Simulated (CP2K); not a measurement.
**GaSiH4O (SMILES [SiH3][O][GaH]): UBLYP-D3(BJ)/DZVP-MOLOPT-SR-GTH (core potential)**

Aim: the vertical doublet–quartet gap of GaSiH4O at UBLYP-D3(BJ)/DZVP-MOLOPT-SR-GTH (core potential), from 2 runs. 

The calculation is run with CP2K 2026.2.

1 further run of the same task is left out (set aside as unsound or not needed). Runs told in other sessions of the task aren't counted.

### 1 The structure to begin with

GaSiH4O: 7 atoms, total charge 0, spin state doublet. SMILES: `[SiH3][O][GaH]`. The shape is that of a PBE0-D4/def2-TZVP optimisation. This is one conformer, not always the lowest.

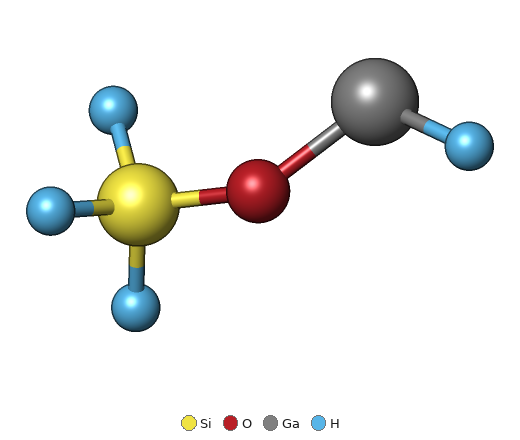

The structure, seen from a chosen angle (silicon yellow, oxygen red, gallium grey, hydrogen blue).

### 2 The energy at UBLYP-D3(BJ)/DZVP-MOLOPT-SR-GTH (core potential)

Contents of calc.inp:

```
&GLOBAL
 PROJECT_NAME calc
 RUN_TYPE ENERGY
 PRINT_LEVEL MEDIUM
&END GLOBAL

&FORCE_EVAL
 METHOD QUICKSTEP
 &DFT
  BASIS_SET_FILE_NAME BASIS_MOLOPT
  POTENTIAL_FILE_NAME GTH_POTENTIALS
  MULTIPLICITY 2
  LSD T
  &QS
   METHOD GPW
   EPS_DEFAULT 1.0E-10
  &END QS
  # real-space grids
  &MGRID
   CUTOFF 400
   REL_CUTOFF 50
   NGRIDS 4
  &END MGRID
  # cluster boundary conditions
  &POISSON
   PERIODIC NONE
   POISSON_SOLVER MULTIPOLE
  &END POISSON
  # self-consistent field
  &SCF
   SCF_GUESS ATOMIC
   EPS_SCF 1.0E-05
   MAX_SCF 40
   &OT
    MINIMIZER DIIS
    PRECONDITIONER FULL_ALL
   &END OT
   &OUTER_SCF
    EPS_SCF 1.0E-05
    MAX_SCF 2
   &END OUTER_SCF
  &END SCF
  # exchange and correlation
  &XC
   &XC_FUNCTIONAL BLYP
   &END XC_FUNCTIONAL
   &VDW_POTENTIAL
    POTENTIAL_TYPE PAIR_POTENTIAL
    &PAIR_POTENTIAL
     TYPE DFTD3(BJ)
     PARAMETER_FILE_NAME dftd3.dat
     REFERENCE_FUNCTIONAL BLYP
     R_CUTOFF 15
    &END PAIR_POTENTIAL
   &END VDW_POTENTIAL
  &END XC
  # extra output
  &PRINT
   &MOMENTS
    PERIODIC F
    REFERENCE COM
    MAX_MOMENT 1
   &END MOMENTS
   &MO_CUBES
    NLUMO 2
    NHOMO -1
    WRITE_CUBE F
   &END MO_CUBES
   &HIRSHFELD OFF
   &END HIRSHFELD
  &END PRINT
 &END DFT
 # atoms, cell and kinds
 &SUBSYS
  &CELL
   ABC 11.6 10.5 9.6
   PERIODIC NONE
  &END CELL
  &COORD
   Si     4.681650     6.003950     4.726200
   O      5.870450     5.051850     5.311100
   Ga     7.561050     4.531450     5.018500
   H      3.489750     5.178950     4.392000
   H      5.115050     6.724650     3.494900
   H      4.293050     7.013750     5.747000
   H      8.110250     3.486250     6.105100
  &END COORD
  &KIND Si
   BASIS_SET DZVP-MOLOPT-SR-GTH-q4
   POTENTIAL GTH-BLYP-q4
  &END KIND
  &KIND O
   BASIS_SET DZVP-MOLOPT-SR-GTH-q6
   POTENTIAL GTH-BLYP-q6
  &END KIND
  &KIND Ga
   BASIS_SET DZVP-MOLOPT-SR-GTH-q13
   POTENTIAL GTH-BLYP-q13
  &END KIND
  &KIND H
   BASIS_SET DZVP-MOLOPT-SR-GTH-q1
   POTENTIAL GTH-BLYP-q1
  &END KIND
 &END SUBSYS
&END FORCE_EVAL
```

The run is started by

```
$ OMP_NUM_THREADS=1 cp2k.psmp -i calc.inp > calc.out 2>&1
```

Log (excerpt; [...] marks lines left out):

```text
CP2K| version string:                                       CP2K version 2026.2
[...]
 GLOBAL| Method name                                                        CP2K
[...]
 GLOBAL| Run type                                                         ENERGY
[...]
 DFT| Spin unrestricted (spin-polarized) Kohn-Sham calculation               UKS
 DFT| Multiplicity                                                             2
[...]
 DFT| Charge                                                                   0
[...]
 FUNCTIONAL| BECKE88:
 FUNCTIONAL| LYP:
[...]
 QS| Method:                                                                 GPW
[...]
 QS| Density cutoff [a.u.]:                                                200.0
[...]
 QS| Relative density cutoff [a.u.]:                                        25.0
[...]
                             - Atoms:                                          7
[...]
                             - Spherical basis functions:                     71
[...]
 Number of electrons:                                                         14
[...]
     1 OT DIIS     0.15E+00    2.2     0.11120227       -94.4703689881 -9.45E+01
[...]
    26 OT DIIS     0.15E+00    2.6     0.00000732       -96.6724824711 -1.05E-07
  *** SCF run converged in    26 steps ***
[...]
  Overlap energy of the core charge distribution:               0.00000008862230
  Self energy of the core charge distribution:               -154.91347453932107
  Core Hamiltonian energy:                                     45.57204567533537
  Hartree energy:                                              28.93879800018919
  Exchange-correlation energy:                                -16.25993763105650
  Dispersion energy:                                           -0.00991406491351
  Total energy:                                               -96.67248247114421
[...]
                     Mulliken Population Analysis
 #  Atom  Element  Kind  Atomic population (alpha,beta) Net charge  Spin moment
       1     Si       1         1.947208     1.944789     0.108003     0.002418
       2     O        2         3.270021     3.172400    -0.442421     0.097621
       3     Ga       3         6.770634     6.094330     0.135037     0.676304
       4     H        4         0.483220     0.482270     0.034510     0.000949
       5     H        4         0.485808     0.484025     0.030167     0.001782
       6     H        4         0.483339     0.482502     0.034159     0.000837
       7     H        4         0.559771     0.339683     0.100546     0.220088
 # Total charge and spin       14.000000    13.000000     0.000000     1.000000
[...]
  Dipole moment [Debye]
    X=  0.1126854E+01 Y= -0.2611168E+00 Z= -0.3689152E+00  Total=      1.2141173
[...]
 HOMO - LUMO gap [eV] :    3.141046
 ENERGY| Total FORCE_EVAL ( QS ) energy [hartree]            -96.672482471144207
[...]
```

Run time: 70 s. Hardware: 1 thread of Arm Neoverse V1, shared host; peak memory 1.2 GiB.

### 3 The quartet, same level

Contents of qs.inp:

```
&FORCE_EVAL
    METHOD QUICKSTEP
    &DFT
        BASIS_SET_FILE_NAME BASIS_MOLOPT
        POTENTIAL_FILE_NAME GTH_POTENTIALS
        CHARGE 0
        MULTIPLICITY 4
        LSD T
        &QS
            METHOD GPW
            EPS_DEFAULT 1.0E-10
        &END
        &MGRID
            CUTOFF 400
            REL_CUTOFF 50
            NGRIDS 4
        &END
        &POISSON
            PERIODIC NONE
            POISSON_SOLVER MULTIPOLE
        &END
        &SCF
            SCF_GUESS ATOMIC
            EPS_SCF 1.0E-05
            MAX_SCF 40
            &OT ON
                MINIMIZER DIIS
                PRECONDITIONER FULL_ALL
            &END
            &OUTER_SCF
                EPS_SCF 1.0E-05
                MAX_SCF 2
            &END
        &END
        &XC
            &XC_FUNCTIONAL BLYP
            &END
            &VDW_POTENTIAL
                POTENTIAL_TYPE PAIR_POTENTIAL
                &PAIR_POTENTIAL
                    TYPE DFTD3(BJ)
                    PARAMETER_FILE_NAME dftd3.dat
                    REFERENCE_FUNCTIONAL BLYP
                    R_CUTOFF 15
                &END
            &END
        &END
        &PRINT
            &MOMENTS
                PERIODIC F
                REFERENCE COM
                MAX_MOMENT 1
            &END
            &MO_CUBES
                NLUMO 2
                NHOMO -1
                WRITE_CUBE F
            &END
            &HIRSHFELD OFF
            &END
        &END
    &END
    &SUBSYS
        &CELL
            ABC [angstrom] 11.6 10.5 9.6
            PERIODIC NONE
        &END
        &COORD
            Si    -0.907100     0.576700    -0.244500
            O      0.281700    -0.375400     0.340400
            Ga     1.972300    -0.895800     0.047800
            H     -2.099000    -0.248300    -0.578700
            H     -0.473700     1.297400    -1.475800
            H     -1.295700     1.586500     0.776300
            H      2.521500    -1.941000     1.134400
        &END
        &TOPOLOGY
            &CENTER_COORDINATES
            &END
        &END
        &KIND Si
            BASIS_SET DZVP-MOLOPT-SR-GTH-q4
            POTENTIAL GTH-BLYP-q4
        &END
        &KIND O
            BASIS_SET DZVP-MOLOPT-SR-GTH-q6
            POTENTIAL GTH-BLYP-q6
        &END
        &KIND Ga
            BASIS_SET DZVP-MOLOPT-SR-GTH-q13
            POTENTIAL GTH-BLYP-q13
        &END
        &KIND H
            BASIS_SET DZVP-MOLOPT-SR-GTH-q1
            POTENTIAL GTH-BLYP-q1
        &END
    &END
&END

&GLOBAL
    PROJECT qs
    RUN_TYPE ENERGY
    PRINT_LEVEL MEDIUM
&END
```

The run is started by

```
$ OMP_NUM_THREADS=1 cp2k.psmp -i qs.inp -o qs.out
```

Log (excerpt; [...] marks lines left out):

```text
CP2K| version string:                                       CP2K version 2026.2
[...]
 GLOBAL| Method name                                                        CP2K
[...]
 GLOBAL| Run type                                                         ENERGY
[...]
 DFT| Spin unrestricted (spin-polarized) Kohn-Sham calculation               UKS
 DFT| Multiplicity                                                             4
[...]
 DFT| Charge                                                                   0
[...]
 FUNCTIONAL| BECKE88:
 FUNCTIONAL| LYP:
[...]
 QS| Method:                                                                 GPW
[...]
 QS| Density cutoff [a.u.]:                                                200.0
[...]
 QS| Relative density cutoff [a.u.]:                                        25.0
[...]
                             - Atoms:                                          7
[...]
                             - Spherical basis functions:                     71
[...]
 Number of electrons:                                                         15
[...]
     1 OT DIIS     0.15E+00    2.4     0.11769513       -94.2045720693 -9.42E+01
[...]
    40 OT DIIS     0.15E+00    2.6     0.00000999       -96.4660360738 -3.52E-07
  *** SCF run converged in    40 steps ***
[...]
  Overlap energy of the core charge distribution:               0.00000008862230
  Self energy of the core charge distribution:               -154.91347453932107
  Core Hamiltonian energy:                                     45.57577313868205
  Hartree energy:                                              29.06700152244208
  Exchange-correlation energy:                                -16.18542221935223
  Dispersion energy:                                           -0.00991406491351
  Total energy:                                               -96.46603607384039
[...]
  Dipole moment [Debye]
    X= -0.3837520E+01 Y=  0.2150782E+01 Z=  0.1896789E+00  Total=      4.4032262
[...]
 HOMO - LUMO gap [eV] :    0.095058
 ENERGY| Total FORCE_EVAL ( QS ) energy [hartree]            -96.466036073840385
[...]
```

It took 1.8 min on 1 thread of Arm Neoverse V1, shared host; peak memory 1.2 GiB.

### 4 Outcome

At UBLYP-D3(BJ)/DZVP-MOLOPT-SR-GTH (core potential):

| quantity | value |
| --- | --- |
| doublet: total energy | -96.67248 Eh |
| doublet: dipole moment | 1.21 D |
| doublet: HOMO energy (highest over α and β) | -4.88 eV |
| doublet: LUMO energy (lowest over α and β) | -3.88 eV |
| doublet: dispersion energy | -26.03 kJ/mol |
| doublet: ⟨S²⟩ | 0.753 |
| quartet: total energy | -96.46604 Eh |
| quartet: dipole moment | 4.40 D |
| quartet: HOMO energy (highest over α and β) | -1.95 eV |
| quartet: dispersion energy | -26.03 kJ/mol |
| quartet: ⟨S²⟩ | 3.757 |
| vertical energy of the quartet above the doublet | 5.618 eV |

At this shape the quartet lies 5.62 eV (542 kJ/mol) above the doublet.
